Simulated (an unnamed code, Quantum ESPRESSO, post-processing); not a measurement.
# CO in line between two C chains: ballistic transmission, part 4 of 4

Aim: the zero-bias transmission with pwcond for this junction: CO in line between two C chains.

Quantum ESPRESSO 7.5; plane-wave DFT, PBE, GBRV ultrasoft pseudopotentials; cross-check by the unnamed code with PAW datasets.

So far. Step 2 (SCF with pw.x): The run needed 19 iterations to bring the estimated error under 1e-07 Ry; the largest force on any atom, held or free, is 10.10 eV/Å. Step 3 (Transmission with pwcond.x): At no point does T exceed the number of channels. That doesn't clear the run: at some energies its lead has fewer channels than the second code's.

### 5. Cross-check with the unnamed code

As a check, the same structure is run in the unnamed code.

Level of this step: plane-wave DFT, PBE, unnamed-code PAW (unnamed code).

Contents of input.yaml:

```yaml
crystal:
  lattice:
    - [7.5, 0.0, 0.0]
    - [0.0, 7.5, 0.0]
    - [0.0, 0.0, 17.6899]
  atoms:
    - { symbol: C, position: [0.5, 0.5, 0.0] }
    - { symbol: C, position: [0.5, 0.5, 0.072357673] }
    - { symbol: C, position: [0.5, 0.5, 0.144715346] }
    - { symbol: C, position: [0.5, 0.5, 0.2170730191] }
    - { symbol: C, position: [0.5, 0.5, 0.2894306921] }
    - { symbol: C, position: [0.5, 0.5, 0.3617883651] }
    - { symbol: C, position: [0.5, 0.5, 0.4341460381] }
    - { symbol: O, position: [0.5, 0.5, 0.4997201793] }
    - { symbol: C, position: [0.5, 0.5, 0.5658539619] }
    - { symbol: C, position: [0.5, 0.5, 0.6382116349] }
    - { symbol: C, position: [0.5, 0.5, 0.7105693079] }
    - { symbol: C, position: [0.5, 0.5, 0.7829269809] }
    - { symbol: C, position: [0.5, 0.5, 0.855284654] }
    - { symbol: C, position: [0.5, 0.5, 0.927642327] }
kpoints:
  mp_grid: { grid: [1, 1, 4] }
hamiltonian:
  xc: pbe
scf:
  occupations: { method: fermi_dirac, width: 0.1 }
  convergence: { dr2_threshold: 1.0e-08 }
output:
  transmission:
    leads: [[0, 1]]
    e_range: [-2.0, 2.0]
    de: 0.05
    kmesh: [1, 1]
    reduced_basis: true
  write_potential: true
  write_density: true
  volumetric_format: npy
  elf: true
```

Command:

```console
> dft run input.yaml --threads 2 --pin off --max-ram 4096MiB --backend cpu --events-out ev --progress --plain --runs-dir out
```

Numbers of over 12 decimals in the logs are rounded to 6 here.

What it wrote:

```text
Engine: dft, aarch64-unknown-linux-gnu
Pseudopotentials: kind: paw
Pseudopotential: C, paw, valence charge 4, recommended cutoff 420 eV (normal), C.paw
Pseudopotential: O, paw, valence charge 6, recommended cutoff 420 eV (normal), O.paw
Functional definition: PBE
  parameter kappa = 0.804
  parameter beta = 0.066725
  exchange = pbe_x(kappa = kappa, mu = beta*pi^2/3)
  correlation = pbe_c(beta = beta)
Crystal: 14 atoms, lattice volume = 995.057 Å³
Basis set: ecut = 420 eV, 19499 PW (Γ)
Bands: 43, of which v1, the nominal top of the filled ones, is band 29 counted from 1 (28 counted from 0)
Symmetry: 8 space group operations
Space group: P4mm (ITA 99), of the structure as read, at distance tolerance 1.0e-4 Å
k-points: 3 of 4 (time reversal used)
Non-local potential: C, projectors of the file, l = 0: 2, l = 1: 2, l = 2: 1
Non-local potential: O, projectors of the file, l = 0: 2, l = 1: 2, l = 2: 1
PAW form: soft (Blöchl's): semilocal exchange-correlation on the pseudo side does not see the compensation charge
PAW one-centre angular grid: C, 110 points (default); XC on 64 Gauss nodes
PAW one-centre angular grid: O, 110 points (default); XC on 64 Gauss nodes
Initial density: superposition of atomic densities (neutral atoms: chi_scale 0, normalization atom), corrected by the library's trained network
Initial wavefunctions: pseudopotential atomic-orbital guess
Functional: x = pbe(κ = 0.804, μ = 0.219515), c = pbe(β = 0.066725)
SCF iter   1: F=—  HF=-3812.390298 eV  |F-HF|=—  |Δ(HF+E_count)|=         —  Δρ=9.76e-3  dr2=3.54e0  ethr=1.77e-3  ⟨swp⟩=13.3  Hψ=893  notcnv=0  defer=9
preconditioner: auto → LDOS  [metal: Δε(μ)=0.570 eV  Ē_g=12.261 eV  σ=0.100 eV  W_gap=0.50  n_scr=76 (ndim 8)  ℏωp=8.7 eV  f_vac=0.736  D(μ)=5.07/eV (n_scr^D=16)  β→1.0]
SCF iter   2: F=—  HF=-3811.970834 eV  |F-HF|=—  |Δ(HF+E_count)|=   4.19e-1  Δρ=3.79e-3  dr2=6.10e-1  ethr=1.77e-3  ⟨swp⟩=3.0  Hψ=279  notcnv=0  defer=17
SCF iter   3: F=—  HF=-3811.913622 eV  |F-HF|=—  |Δ(HF+E_count)|=   5.72e-2  Δρ=1.57e-3  dr2=5.26e-2  ethr=1.05e-3  ⟨swp⟩=2.7  Hψ=174  notcnv=0  defer=17
SCF iter   4: F=—  HF=-3811.907843 eV  |F-HF|=—  |Δ(HF+E_count)|=   5.78e-3  Δρ=3.73e-4  dr2=1.53e-3  ethr=9.07e-5  ⟨swp⟩=3.0  Hψ=220  notcnv=0  defer=17
SCF iter   5: F=—  HF=-3811.907737 eV  |F-HF|=—  |Δ(HF+E_count)|=   1.06e-4  Δρ=8.01e-5  dr2=1.14e-4  ethr=2.63e-6  ⟨swp⟩=2.0  Hψ=186  notcnv=0  defer=17
SCF iter   6: F=—  HF=-3811.907822 eV  |F-HF|=—  |Δ(HF+E_count)|=   8.53e-5  Δρ=2.06e-5  dr2=7.33e-6  ethr=1.96e-7  ⟨swp⟩=3.0  Hψ=202  notcnv=0  defer=17
SCF iter   7: F=—  HF=-3811.907471 eV  |F-HF|=—  |Δ(HF+E_count)|=   3.52e-4  Δρ=7.13e-6  dr2=1.16e-6  ethr=1.26e-8  ⟨swp⟩=2.3  Hψ=213  notcnv=0  defer=17
SCF iter   8: F=—  HF=-3811.907471 eV  |F-HF|=—  |Δ(HF+E_count)|=   3.25e-7  Δρ=2.67e-6  dr2=1.44e-7  ethr=2.00e-9  ⟨swp⟩=2.3  Hψ=163  notcnv=0  defer=17
SCF iter   9: F=-3811.907471 eV  HF=-3811.907471 eV  |F-HF|=4.95e-10  |Δ(HF+E_count)|=   9.16e-8  Δρ=8.03e-7  dr2=7.54e-9  ethr=1.72e-11  ⟨swp⟩=16.7  Hψ=812  notcnv=0
SCF 1 converged in 9 iterations: F = -3811.907471 eV  dr2 = 7.54e-9
  greatest PAW one-centre occupation: 0.870 electrons in one spin orbital (limit 2), on the O atom at site 7 (counted from 0), in its partial waves of l = 0
transmission: 23 of 138 steps passed
transmission: 46 of 138 steps passed
[...]
transmission: 138 of 138 steps passed
WARN: The output density's exchange-correlation potential varies sharply where the density is thin. Do not read a vacuum level from v_tot or v_xc, or from such a field of the output density. On a cell that repeats whose density bears no net charge and no dipole along the vacuum's axis use v_es (v_loc + v_h of the components); under efield.dipole_correction with no amplitude use v_es + v_field, which holds any externa [...]
SCF converged after 9 iterations
Free energy (F): -3811.907471 eV
Harris-Foulkes:  -3811.907471 eV  (|F-HF|=4.95e-10)
Internal energy: -3811.763242 eV  (E = F + TS)
E sigma→0 (E₀):  -3811.835356 eV
Entropy (-TS):   -0.144230 eV (-10.302 meV/atom)
Fermi energy:    -3.250645 eV
--- Per-component energies (eV) ---
  E_band       = -738.683435
  E_kinetic    = 1337.378650
  E_local      = -7320.061466  (includes V_loc(G=0)·N_el)
  E_nonlocal   = 412.898629
  E_hartree    = 2900.575354
  E_xc         = -678.958274
  E_vxc        = -840.629544  (∫ρ·V_xc dr)
  E_paw        = -1454.115230  (= ΣΔE_a)
  E_vpaw       = -129.426278  (= ΣTr[D̂ρ^β])
  E_aug_tail   = 0.002857  (compensation charges beyond the density's cutoff)
  E_ewald      = 990.516239
  E_smearing   = -0.144230  (= −TS)
  E_closure    = -0.000000  (closes the sum)
  Σ components = -3811.907471   (vs F -3811.907471, Δ=0.00e0)
--- Band table (eV) ---
  k-point 0: bands = [... 25 lower, -5.5692, -5.1712, -5.1712, -2.6979, -2.6979, -2.1869, -2.1869, -0.2939, ... 10 higher]
  k-point 1: bands = [... 25 lower, -5.9756, -4.7125, -4.7125, -3.2508, -3.2508, -1.6024, -1.6024, -0.2929, ... 10 higher]
  k-point 2: bands = [... 25 lower, -6.3483, -4.2194, -4.2194, -3.7890, -3.7890, -1.0246, -1.0246, -0.3890, ... 10 higher]
--- Transmission ---
  basis      : 497 plane waves across, 23 finite elements along
  points     : 1, standing for a mesh of 1 x 1
  energies   : 81 from -2.000000 to 2.000000 eV about the Fermi level, 0.050000 eV apart; the leads are filled to 0.000000 eV, and channels, transmission and decay are at 0.000000 eV
  crystal 0  : C1, at the sites [0, 1], period 1.2800 Å, over 16.64 Å; its Hamiltonian steps by up to 29.1 meV: too much for a lead, lay more layers or, if its atoms are ordered, name the step of that order
    offset         : up to 0.0000 Å between an atom of the period and one for which it stands
    channels       : 2.000000e0 a spin
    conductance    : none, the energies end too early or step too widely for 300 K: set another output.transmission.e_range or a lower de, or, where they end at an eighth of basis.ecutwfc, a higher one
  junction   : crystal 0 to crystal 0, 0.11 to 16.52 Å
    transmission   : 1.597188e0 a spin
    error estimate : 7.255703e-5 a spin from the reduction of the transverse basis, at the most 7.256067e-5 at 0.050000 eV
    conductance    : none, the energies end too early or step too widely for 300 K: set another output.transmission.e_range or a lower de, or, where they end at an eighth of basis.ecutwfc, a higher one
```

Wall time 39 s (2 threads of Arm Neoverse N1, shared host); peak memory 0.81 GiB; 76 s of CPU time.

Read from the output:

```
free energy                                  : -3811.9075 eV
energy at zero smearing                      : -3811.8354 eV
smearing term TS                             : 0.1442 eV
Fermi energy                                 : -3.251 eV
symmetry operations                          : 8
transmission at the Fermi level, one spin    : 1.597
step of the lead's Hamiltonian over a period : 29.1 meV
```

Per spin. Table of transmission by energy, zero at the Fermi level:

```
energy (eV)  transmission
    -2.0000          1.56
    -1.7500          1.57
    -1.5000          1.58
    -1.2500          1.59
    -1.0000          1.60
    -0.7500          1.60
    -0.5500          1.60
    -0.5000          1.60
    -0.2500          1.60
     0.0000          1.60
     0.2500          1.59
     0.5000          1.58
     0.7500          1.57
     1.0000          1.55
     1.2500          1.54
     1.5000          1.52
     1.7500          1.51
     2.0000          1.49
```

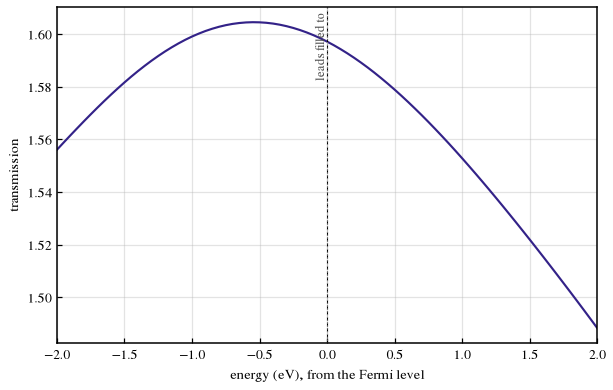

Transmission against energy.

Per spin. The open channels stays at 2 for energy from -2 to 2 eV.

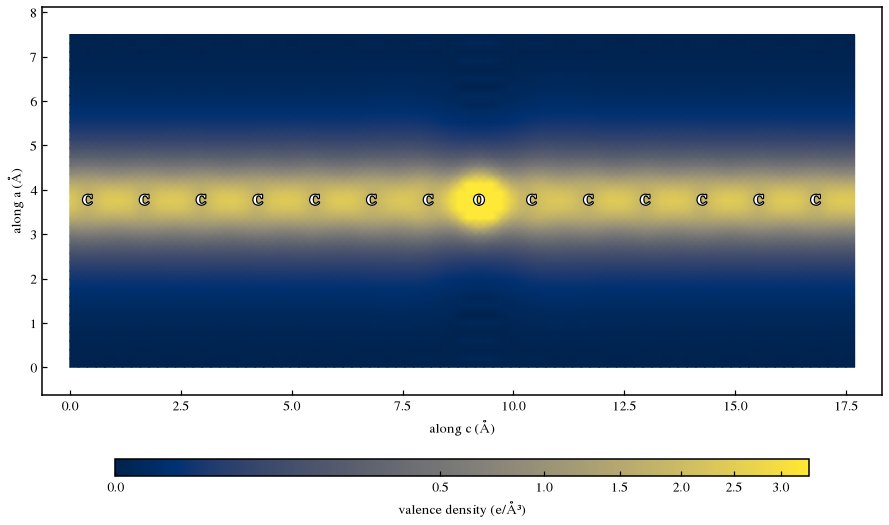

Valence density in the ca plane at fractional y = 0.500, with atoms of C and O within 0.2 Å of it. It is the smooth field of the valence electrons, not physical close to the nuclei. The colour scale is stretched toward low values.

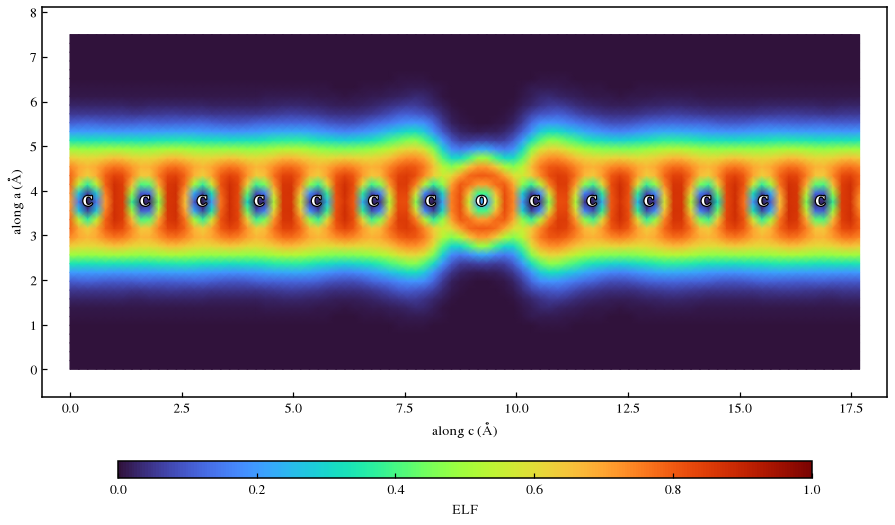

ELF in the ca plane at fractional y = 0.500, with atoms of C and O within 0.2 Å of it. It is the smooth field of the valence electrons, not physical close to the nuclei.

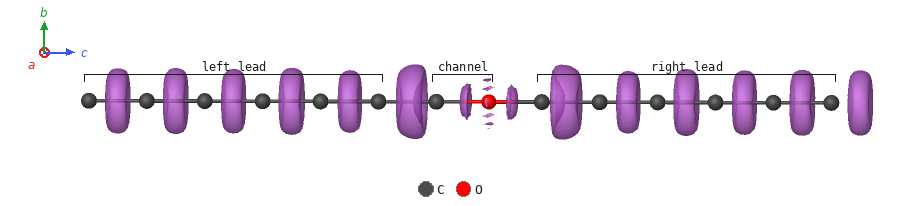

Surface of ELF = 0.8.

The unnamed code finds T = 1.60 against pwcond's 1.73.

### 6. All levels side by side

All levels:

```
                   step  T at the Fermi level (per spin)  conductance (G0)  r.m.s. T(E) from the first  CPU time of the step (s)  peak memory (GiB)
                unnamed                            1.597                 -                           0                     76.05              0.807
                 pwcond                            1.727             1.727                      0.2513                         -                  -
pwcond, changed setting                            1.726             1.726                      0.2513                         -                  -
```

Per spin. Table of transmission by energy, zero at the Fermi level:

```
energy (eV)  unnamed  pwcond  pwcond, changed setting
      -2.00    1.56    1.55                     1.55
      -1.70    1.57    1.57                     1.57
      -1.40    1.59    1.58                     1.58
      -1.10    1.60    1.60                     1.60
      -0.80    1.60    1.61                     1.61
      -0.50    1.60    1.62                     1.62
      -0.20    1.60    1.64                     1.64
       0.00    1.60    1.73                     1.73
       0.20    1.59    1.46                     1.46
       0.50    1.58    1.56                     1.56
       0.80    1.56    1.56                     1.57
       1.10    1.55    1.56                     1.56
       1.40    1.53    1.54                     1.55
       1.70    1.51    1.53                     1.53
       2.00    1.49    1.51                     1.51
```

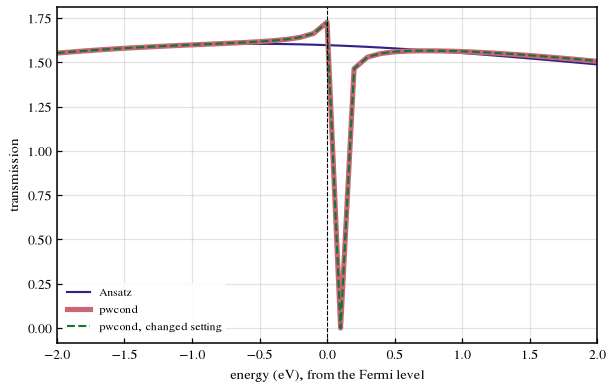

Transmission, plotted against energy.

### 7. Outcome

| Quantity | Value |
| --- | --- |
| conductance by pwcond, in doubt | 1.73 G₀ |
| conductance by the unnamed code | 1.60 G₀ |

In words: pwcond (PBE, GBRV ultrasoft) gives 1.73 G₀ and the unnamed code (PAW) 1.60 G₀ a cell at the Fermi level; the pwcond value is in doubt, since its lead loses channels near the Fermi level. No independent third code was run. The unnamed code for its part finds a step of 29 meV across the lead's period inside the junction cell, more than a lead should have. The geometry is as built, not relaxed, and the leads are short.

[Logs are printed without paths, hosts, clocks, repeated set-up lines and the standing remarks that a program may print on its own settings, such as how far it seeks lower states.]

[Hosts, paths, dates, database ids (printed as entryN), source tags and the programs' standing remarks are cut or masked in the printed files.]

[Maps of the electrostatic potential energy from the unnamed code leave out the sawtooth potential of an applied field or a dipole correction, so their vacuum need not be flat; planar profiles and work functions include it.]
